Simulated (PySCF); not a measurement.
# C5H6F2N2O: runs on many settings

Which settings matter for C5H6F2N2O (`Cn1nccc1OC(F)F`), and how do bad ones show?

Programs: PySCF 2.14.0, with density-fitted response routines of our own. Each step states its level of theory. These are calculated values for one molecule, in the gas phase or a continuum, unless marked as measured. Atoms are numbered from 0 throughout.

1 further run of the same task is left out (for a known fault of the program).

### Step 1. The starting structure

16 atoms, charge 0, multiplicity 1; geometry from: GFN2-xTB.

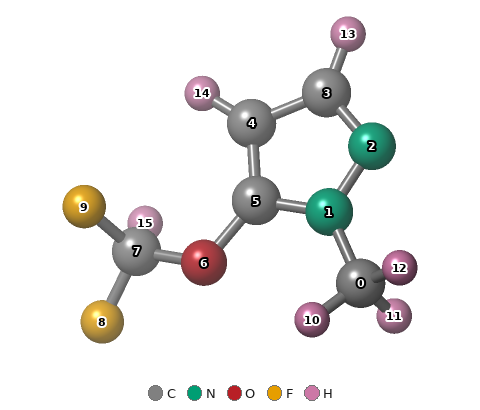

As it starts; carbon grey, nitrogen teal, oxygen red, fluorine amber, hydrogen pink, atoms numbered; sticks join atoms by distance.

### Step 2. J couplings: LDA/pcseg-1 in tetrahydrofuran

Job settings and geometry (Å):

```
{"job": {"kind": "j", "xc": "LDA", "basis": "pcseg-1", "solvent": "tetrahydrofuran"}, "charge": 0, "multiplicity": 1}
C     -1.433947    -1.477524    -1.025831
N     -1.095900    -0.486292    -0.044809
N     -1.959368    -0.105200     0.894141
C     -1.342479     0.799481     1.623781
C     -0.037574     1.027960     1.158986
C      0.072893     0.174272     0.084046
O      1.086333    -0.097577    -0.808349
C      2.290772     0.439280    -0.511772
F      3.209813    -0.173324    -1.266641
F      2.347398     1.753570    -0.836817
H     -0.807375    -1.336093    -1.903793
H     -1.276931    -2.481603    -0.626263
H     -2.484142    -1.361852    -1.286989
H     -1.841181     1.262407     2.450606
H      0.683743     1.722175     1.536083
H      2.580345     0.349267     0.552212
```

With the program's defaults for keys left out, this is: LDA/pcseg-1 indirect spin-spin coupling, non-relativistic, IEF-PCM tetrahydrofuran.

Run with:

```sh
OMP_NUM_THREADS=1 python probes_run.py task.json out
```

This one command runs all jobs of the session in turn.

Output:

```text
coarse grid: 14536 points
cycle   1  E = -573.7905994196  dE =  1.752e+00  |g| = 8.241e-01  |ddm| = 4.352e+00
cycle   2  E = -573.4572096235  dE =  3.334e-01  |g| = 1.542e+00  |ddm| = 1.839e+00
cycle   3  E = -573.9168239632  dE = -4.596e-01  |g| = 2.018e-01  |ddm| = 1.275e+00
cycle   4  E = -573.9249149561  dE = -8.091e-03  |g| = 8.820e-02  |ddm| = 2.596e-01
cycle   5  E = -573.9264998623  dE = -1.585e-03  |g| = 2.568e-02  |ddm| = 9.206e-02
cycle   6  E = -573.9266357924  dE = -1.359e-04  |g| = 6.981e-03  |ddm| = 2.652e-02
cycle   7  E = -573.9266422692  dE = -6.477e-06  |g| = 4.602e-03  |ddm| = 1.044e-02
cycle   8  E = -573.9266471414  dE = -4.872e-06  |g| = 6.662e-04  |ddm| = 4.770e-03
final grid: 144672 points
cycle   9  E = -574.0215436409  dE = -5.897e-05  |g| = 6.034e-03  |ddm| = 3.622e-02
cycle  10  E = -574.0215247583  dE =  1.888e-05  |g| = 1.114e-02  |ddm| = 1.518e-02
cycle  11  E = -574.0215503937  dE = -2.564e-05  |g| = 2.321e-03  |ddm| = 1.106e-02
cycle  12  E = -574.0215516311  dE = -1.237e-06  |g| = 4.088e-04  |ddm| = 2.309e-03
cycle  13  E = -574.0215516576  dE = -2.658e-08  |g| = 1.800e-04  |ddm| = 4.567e-04
cycle  14  E = -574.0215516641  dE = -6.496e-09  |g| = 2.985e-05  |ddm| = 1.587e-04
cycle  15  E = -574.0215516643  dE = -1.380e-10  |g| = 1.575e-05  |ddm| = 3.685e-05
converged SCF energy = -574.0215516643

Indirect spin-spin couplings (Hz)
  i      j    bonds     total        FC       PSO       DSO        SD
  0 C    9 F    5     -0.188    -0.142     0.129    -0.185     0.010
  0 C   10 H    1    124.040   122.847     0.345     0.848         -
  0 C   11 H    1    126.464   125.306     0.359     0.798         -
  0 C   12 H    1    126.467   125.362     0.306     0.799         -
  1 N    9 F    4     -0.768    -0.903     0.056     0.071     0.008
  1 N   10 H    2     -0.408    -0.258    -0.097    -0.054         -
  1 N   11 H    2      1.013     1.085    -0.040    -0.032         -
  1 N   12 H    2      1.306     1.411    -0.066    -0.039         -
  1 N   13 H    3     -5.753    -5.918    -0.076     0.241         -
  1 N   14 H    3     -2.982    -3.057    -0.126     0.201         -
  2 N    8 F    5     -0.276     0.085    -0.361     0.109    -0.109
  2 N   10 H    3     -3.997    -4.203     0.009     0.197         -
  2 N   11 H    3      0.161     0.057     0.048     0.055         -
  2 N   12 H    3     -1.526    -1.622     0.160    -0.065         -
  2 N   13 H    2    -10.606   -11.615     0.869     0.140         -
  2 N   14 H    3     -0.155    -0.364    -0.028     0.237         -
  3 C    8 F    5      0.808     0.811     0.278    -0.253    -0.028
  3 C   10 H    4      0.314     0.490     0.243    -0.419         -
  3 C   12 H    4     -0.193    -0.050     0.207    -0.350         -
  3 C   13 H    1    162.396   161.602    -0.265     1.058         -
  3 C   14 H    2      2.320     3.312    -0.684    -0.308         -
  4 C    8 F    4      0.439     0.431     0.324    -0.239    -0.078
  4 C   10 H    4     -0.301    -0.160     0.180    -0.321         -
  4 C   12 H    4     -0.176    -0.000     0.199    -0.375         -
  4 C   13 H    2      8.761     9.650    -0.526    -0.363         -
  4 C   14 H    1    150.781   149.529     0.132     1.120         -
  4 C   15 H    4      0.243     0.112    -0.288     0.420         -
  5 C    8 F    3      8.119     9.227    -1.354    -0.306     0.551
  5 C    9 F    3     -2.223    -2.714     0.501     0.108    -0.118
  5 C   10 H    3      1.174     1.376    -0.397     0.195         -
  5 C   11 H    3      0.852     0.981     0.025    -0.154         -
  5 C   12 H    3      2.443     2.632     0.192    -0.381         -
  5 C   13 H    3      4.112     4.374     0.217    -0.479         -
  5 C   14 H    2      4.375     5.261    -0.737    -0.148         -
  5 C   15 H    3      1.659     1.614    -0.307     0.352         -
  6 O    8 F    2    -50.253   -54.041     4.827    -0.057    -0.983
  6 O    9 F    2    -21.071   -13.127    -3.228    -0.016    -4.701
  6 O   10 H    4     -0.428    -0.323     0.220    -0.325         -
  6 O   12 H    4     -0.355    -0.413    -0.053     0.111         -
  6 O   13 H    4      0.277     0.131    -0.057     0.202         -
  6 O   14 H    3      0.415     0.199     0.166     0.049         -
  6 O   15 H    2     -3.998    -4.320     0.280     0.042         -
  7 C    8 F    1   -259.764  -244.463   -24.439     1.297     7.842
  7 C    9 F    1   -302.039  -287.947   -23.392     1.317     7.983
  7 C   14 H    4      0.240     0.080    -0.226     0.386         -
  7 C   15 H    1    198.277   197.230    -0.735     1.782         -
  8 F    9 F    2    157.346    85.747    16.573    -0.341    55.367
  8 F   12 H    6     -0.227    -0.014     0.594    -0.806    -0.001
  8 F   13 H    6     -0.253     0.029     0.690    -0.971    -0.001
  8 F   14 H    5     -0.553     0.040     0.202    -0.864     0.069
  8 F   15 H    2     54.009    58.103    -0.842    -0.673    -2.578
  9 F   11 H    6      0.239     0.472     0.621    -0.900     0.045
  9 F   12 H    6     -0.211     0.022     0.543    -0.782     0.006
  9 F   13 H    6     -0.382    -0.179     0.449    -0.640    -0.012
  9 F   14 H    5      1.444     0.807    -0.501     1.135     0.002
  9 F   15 H    2     82.574    87.534    -1.785    -0.461    -2.713
 10 H   11 H    2     -7.396    -6.931     1.820    -2.285         -
 10 H   12 H    2     -7.729    -7.164     1.843    -2.408         -
 10 H   13 H    5     -0.399     0.158     1.055    -1.612         -
 10 H   14 H    5     -0.315     0.148     0.859    -1.322         -
 10 H   15 H    6     -0.298    -0.028     0.615    -0.884         -
 11 H   12 H    2     -8.026    -7.535     1.899    -2.390         -
 11 H   13 H    5     -0.817    -0.359     0.865    -1.323         -
 11 H   14 H    5     -0.647    -0.166     0.891    -1.371         -
 12 H   13 H    5     -0.543    -0.134     0.775    -1.185         -
 12 H   14 H    5     -0.160     0.375     0.971    -1.505         -
 12 H   15 H    6     -0.275     0.089     0.794    -1.158         -
 13 H   14 H    3      1.022     1.377     0.532    -0.886         -
 13 H   15 H    6     -0.199    -0.016     0.364    -0.547         -
 14 H   15 H    5      0.635    -0.172    -1.463     2.271         -
```

Wall time 10 s (1 thread of Arm Neoverse V1, shared host).

The basis is not made for couplings: without tight functions at the nuclei these values are rough.

Beyond four bonds or across contacts, the largest of 1 Hz or more: F9–H14 1.4 Hz.

Couplings of 1 Hz or more over one to four bonds, nine at most for each number, with means over like pairs (isotopes 13C, 19F, 1H, 15N, 17O):

| pair | bonds | J (Hz) | Fermi contact (Hz) | dihedral (°) |
| --- | --- | --- | --- | --- |
| C7–F8 | 1 | -280.9 | -266.2 | – |
| C7–H15 | 1 | 198.3 | 197.2 | – |
| C3–H13 | 1 | 162.4 | 161.6 | – |
| C4–H14 | 1 | 150.8 | 149.5 | – |
| C0–H10 | 1 | 125.7 | 124.5 | – |
| F8–F9 | 2 | 157.3 | 85.7 | – |
| F8–H15 | 2 | 68.3 | 72.8 | – |
| O6–F8 | 2 | -35.7 | -33.6 | – |
| N2–H13 | 2 | -10.6 | -11.6 | – |
| C4–H13 | 2 | 8.8 | 9.7 | – |
| H10–H11 | 2 | -7.7 | -7.2 | – |
| C5–H14 | 2 | 4.4 | 5.3 | – |
| O6–H15 | 2 | -4.0 | -4.3 | – |
| C3–H14 | 2 | 2.3 | 3.3 | – |
| N1–H13 | 3 | -5.8 | -5.9 | 180 |
| C5–H13 | 3 | 4.1 | 4.4 | -180 |
| N1–H14 | 3 | -3.0 | -3.1 | -178 |
| C5–F8 | 3 | 2.9 | 3.3 | – |
| N2–H10 | 3 | -1.8 | -1.9 | – |
| C5–H15 | 3 | 1.7 | 1.6 | 44 |
| C5–H10 | 3 | 1.5 | 1.7 | – |
| H13–H14 | 3 | 1.0 | 1.4 | -1 |

Means hide unlike values in this fixed geometry: O6–F8 from -50.3 to -21.1 Hz; C5–F8 from -2.2 to 8.1 Hz; N2–H10 from -4.0 to 0.2 Hz. They hold only if the pairs exchange fast.

The spin-dipole term was solved for some atoms only; pairs without it lack that part.

The response was solved for the nuclei of F, H alone, so couplings that need other nuclei can be missing.

Quadrupole couplings from the field gradients of the same density:

| atom | isotope | eQq/h (MHz) | η |
| --- | --- | --- | --- |
| O6 | 17O | -10.5 | 0.77 |
| N2 | 14N | -4.026 | 0.94 |
| N1 | 14N | -3.677 | 0.25 |

### Step 3. Indirect couplings: KT2/6-311G**

Settings changed since step 2:

```diff
@@ -1,2 +1,2 @@
-{"job": {"kind": "j", "xc": "LDA", "basis": "pcseg-1", "solvent": "tetrahydrofuran"}, "charge": 0, "multiplicity": 1}
+{"job": {"kind": "j", "xc": "KT2", "basis": "6-311G**", "scf": {"conv": 1e-11}}, "charge": 0, "multiplicity": 1}
 C     -1.433947    -1.477524    -1.025831
```

With the program's defaults for keys left out, this is: KT2/6-311G** indirect spin-spin coupling, non-relativistic, gas phase.

Output:

```text
final grid: 144672 points
cycle   1  E = -587.3864496601  dE =  1.849e+00  |g| = 1.127e+00  |ddm| = 3.509e+00
cycle   2  E = -586.8855002065  dE =  5.009e-01  |g| = 2.025e+00  |ddm| = 2.056e+00
cycle   3  E = -587.5849937026  dE = -6.995e-01  |g| = 2.673e-01  |ddm| = 1.437e+00
cycle   4  E = -587.5973185226  dE = -1.232e-02  |g| = 1.418e-01  |ddm| = 3.269e-01
cycle   5  E = -587.6016445953  dE = -4.326e-03  |g| = 3.630e-02  |ddm| = 1.421e-01
cycle   6  E = -587.6019325718  dE = -2.880e-04  |g| = 9.217e-03  |ddm| = 3.472e-02
cycle   7  E = -587.6019442605  dE = -1.169e-05  |g| = 5.927e-03  |ddm| = 1.040e-02
cycle   8  E = -587.6019520717  dE = -7.811e-06  |g| = 1.318e-03  |ddm| = 4.979e-03
cycle   9  E = -587.6019524428  dE = -3.712e-07  |g| = 3.233e-04  |ddm| = 1.250e-03
cycle  10  E = -587.6019524648  dE = -2.198e-08  |g| = 1.368e-04  |ddm| = 3.292e-04
cycle  11  E = -587.6019524679  dE = -3.047e-09  |g| = 7.550e-05  |ddm| = 1.481e-04
cycle  12  E = -587.6019524690  dE = -1.112e-09  |g| = 1.651e-05  |ddm| = 7.006e-05
cycle  13  E = -587.6019524690  dE = -3.820e-11  |g| = 7.291e-06  |ddm| = 1.328e-05
cycle  14  E = -587.6019524690  dE = -1.160e-11  |g| = 2.809e-06  |ddm| = 7.843e-06
cycle  15  E = -587.6019524690  dE = -2.728e-12  |g| = 1.066e-06  |ddm| = 2.603e-06
converged SCF energy = -587.6019524690

Indirect spin-spin couplings (Hz)
  i      j    bonds     total        FC       PSO       DSO        SD
  0 C    9 F    5     -0.248    -0.216     0.144    -0.187     0.011
  0 C   10 H    1    123.015   121.667     0.500     0.848         -
  0 C   11 H    1    126.017   124.672     0.544     0.801         -
  0 C   12 H    1    128.004   126.743     0.465     0.796         -
  0 C   13 H    4      0.348     0.441     0.337    -0.430         -
  1 N    9 F    4     -0.365    -0.491     0.047     0.072     0.007
  1 N   10 H    2      0.537     0.683    -0.092    -0.054         -
  1 N   11 H    2      1.757     1.833    -0.044    -0.032         -
  1 N   12 H    2      2.604     2.709    -0.066    -0.039         -
  1 N   13 H    3     -8.640    -8.780    -0.100     0.240         -
  1 N   14 H    3     -5.115    -5.158    -0.156     0.200         -
  2 N    8 F    5     -0.177     0.317    -0.427     0.110    -0.178
  2 N   10 H    3     -4.560    -4.726    -0.032     0.198         -
  2 N   11 H    3      0.443     0.347     0.040     0.056         -
  2 N   12 H    3     -1.162    -1.255     0.158    -0.065         -
  2 N   13 H    2    -14.990   -15.995     0.867     0.138         -
  2 N   14 H    3      0.072    -0.125    -0.041     0.237         -
  3 C    8 F    5      0.389     0.371     0.313    -0.256    -0.039
  3 C    9 F    5     -0.300    -0.128    -0.039    -0.130    -0.002
  3 C   10 H    4      0.180     0.312     0.287    -0.419         -
  3 C   11 H    4     -0.760    -0.650     0.241    -0.351         -
  3 C   12 H    4     -0.702    -0.607     0.253    -0.349         -
  3 C   13 H    1    181.709   180.487     0.165     1.057         -
  3 C   14 H    2      4.311     5.159    -0.541    -0.308         -
  4 C    9 F    4     -0.731    -0.768     0.054     0.162    -0.179
  4 C   10 H    4     -0.488    -0.383     0.216    -0.321         -
  4 C   11 H    4     -0.785    -0.685     0.224    -0.325         -
  4 C   12 H    4     -0.239    -0.100     0.235    -0.374         -
  4 C   13 H    2     12.151    12.936    -0.423    -0.361         -
  4 C   14 H    1    164.930   163.164     0.643     1.123         -
  4 C   15 H    4      0.217     0.134    -0.337     0.420         -
  5 C    8 F    3     -1.861    -1.057    -1.150    -0.314     0.658
  5 C    9 F    3     -1.463    -1.948     0.502     0.101    -0.118
  5 C   10 H    3      1.032     1.210    -0.373     0.195         -
  5 C   11 H    3      0.005     0.079     0.080    -0.153         -
  5 C   12 H    3      3.084     3.162     0.302    -0.380         -
  5 C   13 H    3      5.696     5.900     0.272    -0.477         -
  5 C   14 H    2      7.426     8.255    -0.685    -0.145         -
  5 C   15 H    3      1.791     1.807    -0.367     0.351         -
  6 O    8 F    2    -17.199   -21.483     5.705    -0.052    -1.369
  6 O    9 F    2     -3.224     5.205    -1.929    -0.008    -6.492
  6 O   10 H    4     -0.443    -0.316     0.202    -0.329         -
  6 O   12 H    4     -0.296    -0.316    -0.090     0.110         -
  6 O   13 H    4      0.436     0.310    -0.078     0.203         -
  6 O   14 H    3      0.574     0.332     0.191     0.052         -
  6 O   15 H    2     -4.068    -4.476     0.363     0.044         -
  7 C    8 F    1   -355.090  -338.123   -26.435     1.263     8.204
  7 C    9 F    1   -352.566  -337.269   -25.240     1.285     8.658
  7 C   13 H    5      0.253     0.270     0.179    -0.195         -
  7 C   14 H    4      0.249     0.170    -0.309     0.387         -
  7 C   15 H    1    204.143   203.219    -0.886     1.811         -
  8 F    9 F    2    -13.101   -81.466    -6.577    -0.425    75.367
  8 F   14 H    5     -0.557    -0.052     0.306    -0.880     0.069
  8 F   15 H    2     62.848    68.503    -1.279    -0.718    -3.658
  9 F   11 H    6      0.284     0.398     0.738    -0.906     0.055
  9 F   13 H    6     -0.359    -0.248     0.543    -0.643    -0.011
  9 F   14 H    5      1.574     1.173    -0.752     1.125     0.029
  9 F   15 H    2     78.032    84.940    -2.628    -0.501    -3.779
 10 H   11 H    2    -14.047   -13.840     2.072    -2.280         -
 10 H   12 H    2    -15.230   -14.966     2.143    -2.407         -
 10 H   15 H    6     -0.173    -0.036     0.746    -0.883         -
 11 H   12 H    2    -14.675   -14.439     2.148    -2.384         -
 11 H   13 H    5     -0.998    -0.755     1.078    -1.321         -
 11 H   14 H    5     -0.569    -0.317     1.118    -1.370         -
 12 H   13 H    5     -0.478    -0.261     0.965    -1.182         -
 12 H   14 H    5      0.250     0.535     1.219    -1.504         -
 13 H   14 H    3      1.493     1.746     0.630    -0.882         -
 14 H   15 H    5      0.546     0.078    -1.801     2.268         -
```

It took 55 s on 1 thread of Arm Neoverse V1, shared host; peak memory 0.8 GiB.

The basis is not made for couplings: without tight functions at the nuclei these values are rough.

In short: J(C7,F8) -353.8 Hz, J(C7,H15) 204.1 Hz, J(C3,H13) 181.7 Hz (means over like pairs).

[end of part 1 of 2]
